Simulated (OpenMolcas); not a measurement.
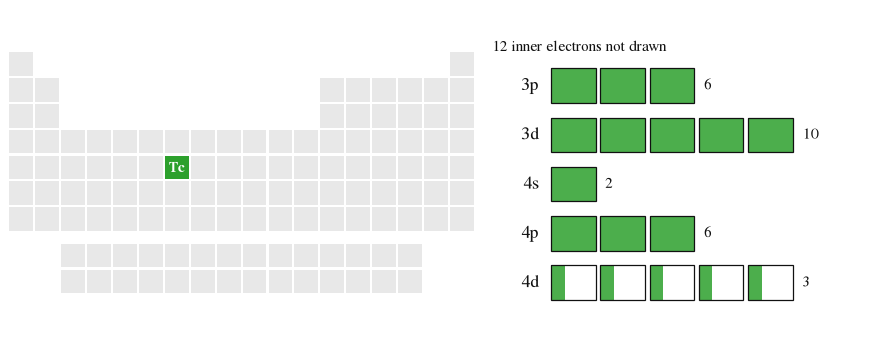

Figure 1. Left, the place of technetium in the periodic table; right, the outer shells of the leading configuration of the lowest level: a box for each of the 2l + 1 orbitals, shaded by the share of the shell that is filled, with the electron count at the right.

# Tc⁴⁺ complex: multiconfigurational calculation

- system: Tc⁴⁺ with 6 ligands (S; octahedron, 2.42 Å), neutralised by 6 outer point charges of +1.3 e, whose field is part of the energies.
- method: state-averaged SS-CASPT2, IPEA shift 0.25, imaginary shift 0.1 hartree, closed shells 4s 4p of the metal and the valence shells of the ligands correlated, active space 3 electrons in the shell 4d, basis ANO-RCC-VDZP on the metal and ANO-RCC-VDZP on the ligands, DKH2 scalar Hamiltonian, spin-orbit coupling by RASSI with atomic mean-field integrals (OpenMolcas)

**Input file**
```
&GATEWAY
Coord
7

Tc 0.0 0.0 0.0
S 2.420000 0.000000 0.000000
S 0.000000 2.420000 0.000000
S -2.420000 0.000000 0.000000
S 0.000000 -2.420000 0.000000
S 0.000000 0.000000 2.420000
S 0.000000 0.000000 -2.420000
Basis=Tc.ANO-RCC-VDZP,S.ANO-RCC-VDZP
Group=XYZ
NoMove
AngMom=0.0 0.0 0.0
AMFI
RICD
XField
3 Angstrom 0
5.220000 0.000000 0.000000 1.333333
0.000000 5.220000 0.000000 1.333333
0.000000 0.000000 5.220000 1.333333
&SEWARD
&RASSCF
FileOrb=start.orb
Symmetry=1
Spin=4
nActEl=3 0 0
Inactive=36 36
Ras2=5 0
CIRoot=10 10 1
SDav=10
CIMx=300
Iter=150 100
PrWF=0.3
OrbListing=Nothing
MaxOrb=0
LevShft=1.0
>>> COPY $Project.JobIph JOB001
&RASSCF
FileOrb=start.orb
Symmetry=1
Spin=2
nActEl=3 0 0
Inactive=36 36
Ras2=5 0
CIRoot=40 40 1
SDav=40
CIMx=300
Iter=150 100
PrWF=0.3
OrbListing=Nothing
MaxOrb=0
LevShft=1.0
>>> COPY $Project.JobIph JOB002
&RASSI
NrOfJobIphs=2 10 40
1 2 3 4 5 6 7 8 9 10
1 2 3 4 5 6 7 8 9 10 11 12 13 14 15 16 17 18 19 20 21 22 23 24 25 26 27
28 29 30 31 32 33 34 35 36 37 38 39 40
IphNames
JOB001
JOB002
EJob
SpinOrbit
DIPRint=1.0
SOCoupling=1000.0
Subsets=2
Property=9
'ANGMOM' 1 'ANGMOM' 2 'ANGMOM' 3 'MLTPL  1' 1 'MLTPL  1' 2 'MLTPL  1' 3
'AMFI' 1 'AMFI' 2 'AMFI' 3
SOProperty=3
'ANGMOM' 1 'ANGMOM' 2 'ANGMOM' 3
>>> COPY JOB001 $Project.JobIph
&CASPT2
Multistate=10 1 2 3 4 5 6 7 8 9 10
NoMult
Frozen=23 21
IPEA=0.25
Imaginary=0.1
MaxIter=60
WThr=0.0 0.3 0.05
PrWF=0.5
NoMix
>>> COPY JOB002 $Project.JobIph
&CASPT2
Multistate=40 1 2 3 4 5 6 7 8 9 10 11 12 13 14 15 16 17 18 19 20 21 22
23 24 25 26 27 28 29 30 31 32 33 34 35 36 37 38 39 40
NoMult
Frozen=23 21
IPEA=0.25
Imaginary=0.1
MaxIter=60
WThr=0.0 0.3 0.05
PrWF=0.5
NoMix
```

The file start.orb holds starting orbitals from an earlier step. A driver script formed the levels outside the program, from RASSI's spin-orbit matrix and the CASPT2 energies (for multi-state variants, the effective Hamiltonian), averaged over the components of each term or state. The log and the time are those of the CASPT2 step.

Hardware: 1 thread of Arm Neoverse V2, 24 GiB of memory available, shared host.

Command:
```bash
OMP_NUM_THREADS=1 MOLCAS_MEM=2457 MOLCAS_PROJECT=a pymolcas a.inp > a.log  # once for each step of the input, in one work folder
```

**Output (extracts)**
```
--- CASPT2 ---
Orbital specifications:
      -----------------------

      Symmetry species                           1   2
                                                ag  au
      Frozen orbitals                           23  21
      Inactive orbitals                         13  15
      Active orbitals                            5   0
      Secondary orbitals                        34  40
      Deleted orbitals                           0   0
      Number of basis functions                 75  76
Type of calculation                        SS-CASPT2
      Fock operator                              state-specific
      IPEA shift                                 0.25
      Real shift                                 0.00
      Imaginary shift                            0.10
      The input orbitals will be transformed to quasi-canonical
Reference energy:       -6677.6289504124
      E2 (Non-variational):      -1.4245592706
      Shift correction:          -0.0048610861
      E2 (Variational):          -1.4294203567
      Total energy:           -6679.0583707691
      Residual norm:              0.0000004365
      Reference weight:           0.57554
      Contributions to the CASPT2 correlation energy
      Active & Virtual Only:         -0.0124813229
      One Inactive Excited:          -0.1980191188
      Two Inactive Excited:          -1.2140588289
Reference energy:       -6677.5626592639
      E2 (Non-variational):      -1.4210636462
      Shift correction:          -0.0050540326
      E2 (Variational):          -1.4261176788
      Total energy:           -6678.9887769427
      Residual norm:              0.0000001960
      Reference weight:           0.57121
      Contributions to the CASPT2 correlation energy
      Active & Virtual Only:         -0.0114583729
      One Inactive Excited:          -0.1971780150
      Two Inactive Excited:          -1.2124272583
::    CASPT2 Root  1     Total energy:  -6679.05837077
::    CASPT2 Root  2     Total energy:  -6678.98877694
::    CASPT2 Root  3     Total energy:  -6678.98878500
::    CASPT2 Root  4     Total energy:  -6678.98880698
::    CASPT2 Root  5     Total energy:  -6678.97292870
::    CASPT2 Root  6     Total energy:  -6678.97295624
::    CASPT2 Root  7     Total energy:  -6678.97292498
::    CASPT2 Root  8     Total energy:  -6678.91001504
::    CASPT2 Root  9     Total energy:  -6678.91000479
::    CASPT2 Root 10     Total energy:  -6678.90995874
--- CASPT2 ---
Orbital specifications:
      -----------------------

      Symmetry species                           1   2
                                                ag  au
      Frozen orbitals                           23  21
      Inactive orbitals                         13  15
      Active orbitals                            5   0
      Secondary orbitals                        34  40
      Deleted orbitals                           0   0
      Number of basis functions                 75  76
Type of calculation                        SS-CASPT2
      Fock operator                              state-specific
      IPEA shift                                 0.25
      Real shift                                 0.00
      Imaginary shift                            0.10
      The input orbitals will be transformed to quasi-canonical
Reference energy:       -6677.5732822157
      E2 (Non-variational):      -1.4481135430
      Shift correction:          -0.0050033061
      E2 (Variational):          -1.4531168491
      Total energy:           -6679.0263990648
      Residual norm:              0.0000002014
      Reference weight:           0.56992
      Contributions to the CASPT2 correlation energy
      Active & Virtual Only:         -0.0149469954
      One Inactive Excited:          -0.2032372947
      Two Inactive Excited:          -1.2299292529
Reference energy:       -6677.5732822157
      E2 (Non-variational):      -1.4476207726
      Shift correction:          -0.0050089940
      E2 (Variational):          -1.4526297666
      Total energy:           -6679.0259119823
      Residual norm:              0.0000001908
      Reference weight:           0.56998
      Contributions to the CASPT2 correlation energy
      Active & Virtual Only:         -0.0149554783
      One Inactive Excited:          -0.2027430751
      Two Inactive Excited:          -1.2299222191
::    CASPT2 Root  1     Total energy:  -6679.02639906
::    CASPT2 Root  2     Total energy:  -6679.02591198
::    CASPT2 Root  3     Total energy:  -6679.02591383
::    CASPT2 Root  4     Total energy:  -6679.02706204
::    CASPT2 Root  5     Total energy:  -6679.02696820
::    CASPT2 Root  6     Total energy:  -6679.00617096
::    CASPT2 Root  7     Total energy:  -6679.00631273
::    CASPT2 Root  8     Total energy:  -6679.00625511
::    CASPT2 Root  9     Total energy:  -6678.97633876
::    CASPT2 Root 10     Total energy:  -6678.97402792
::    CASPT2 Root 11     Total energy:  -6678.97450064
::    CASPT2 Root 12     Total energy:  -6678.97442376
::    CASPT2 Root 13     Total energy:  -6678.96790177
::    CASPT2 Root 14     Total energy:  -6678.96859219
::    CASPT2 Root 15     Total energy:  -6678.96775406
::    CASPT2 Root 16     Total energy:  -6678.96460548
::    CASPT2 Root 17     Total energy:  -6678.96586261
::    CASPT2 Root 18     Total energy:  -6678.96185465
::    CASPT2 Root 19     Total energy:  -6678.96186049
::    CASPT2 Root 20     Total energy:  -6678.96190328
::    CASPT2 Root 21     Total energy:  -6678.94607330
::    CASPT2 Root 22     Total energy:  -6678.94576470
::    CASPT2 Root 23     Total energy:  -6678.94580515
::    CASPT2 Root 24     Total energy:  -6678.94580153
::    CASPT2 Root 25     Total energy:  -6678.90734790
::    CASPT2 Root 26     Total energy:  -6678.90731120
::    CASPT2 Root 27     Total energy:  -6678.90725497
::    CASPT2 Root 28     Total energy:  -6678.90941282
::    CASPT2 Root 29     Total energy:  -6678.90941722
::    CASPT2 Root 30     Total energy:  -6678.90942045
```

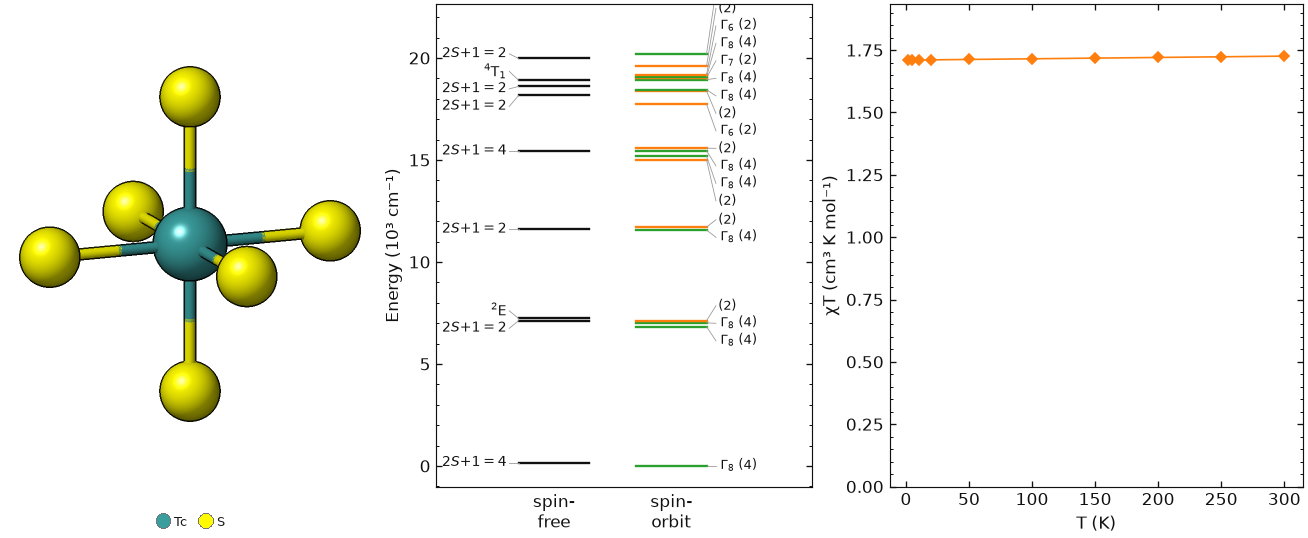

Figure 2. Tc⁴⁺ (4d³) with 6 ligands, S²⁻, at 2.42 Å (arrangement: octahedron, Oh), neutralised by outer point charges of +1.3 e, and its levels and susceptibility. Labels give the representation in O, Td, D4 or D3 as the site allows (double group for half-integer spin) where it could be assigned and, in brackets, the degeneracy; spin-free states, where drawn, share the zero of the spin-orbit levels. Powder susceptibility by Van Vleck's formula. The ground level is Γ₈, 4-fold degenerate, 99 % from states of spin multiplicity 4. The next level lies at 6,830 cm⁻¹ (Γ₈). χT is 1.71 cm³ K mol⁻¹ at 2 K and 1.73 at 300 K, an effective moment of 3.72 μB.

**Results in brief**

```tsv
quantity	value
outcome	converged; degenerate states are split by up to 276 cm⁻¹
energy of the lowest spin-free term	−6679.05837 hartree
energy of the lowest spin-orbit level	−6679.05910 hartree
CASPT2 correlation energy	−1.4294 hartree
largest spread among components of a term	275.9 cm⁻¹
lowest reference weight	0.549
wall time	2.2 min
peak memory	0.38 GiB
```

**Remarks**

The components of ²E, which symmetry makes degenerate, are split by 276 cm⁻¹ in CASPT2, and those of 6 more by over 50 cm⁻¹. This is an artefact; the levels of such states rest on averages and are uncertain by about as much. Caveats: covalent bonds, ligand orbitals missing from the active space; bare point charges leave oxide and sulfide ligands too diffuse, field too small; distances are set from ionic radii, not optimised.
